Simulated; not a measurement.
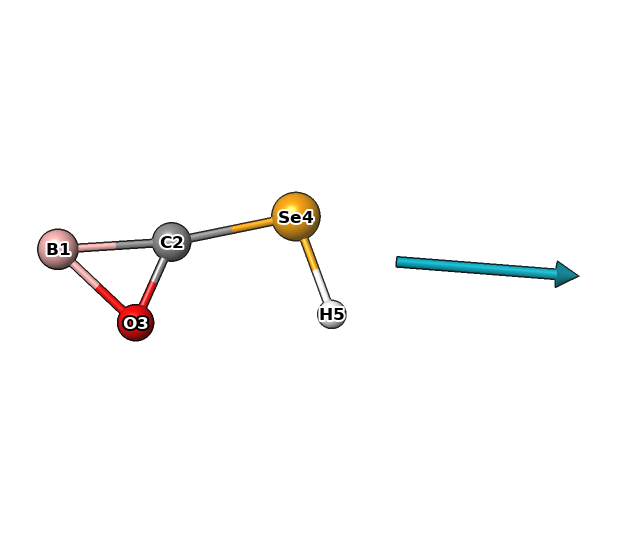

The arrow beside the molecule shows the direction of the dipole moment, from the negative to the positive end (its length means nothing). Computed geometry: PBE0-D4/def2-TZVP optimisation. No frequency run is at hand to confirm it as a minimum. Method: RKS PBE0-D4/def2-TZVP.

**How large is the dipole moment?**

5.39 D; it points from the side of B1 to the side of H5 (the outermost atoms at the two ends).

Cost: the PBE0-D4/def2-TZVP run behind this (5 atoms in its input) needed 21 s (wall time) on 2 threads of AMD EPYC 7R43. The host was shared with other jobs. The program was a development build.
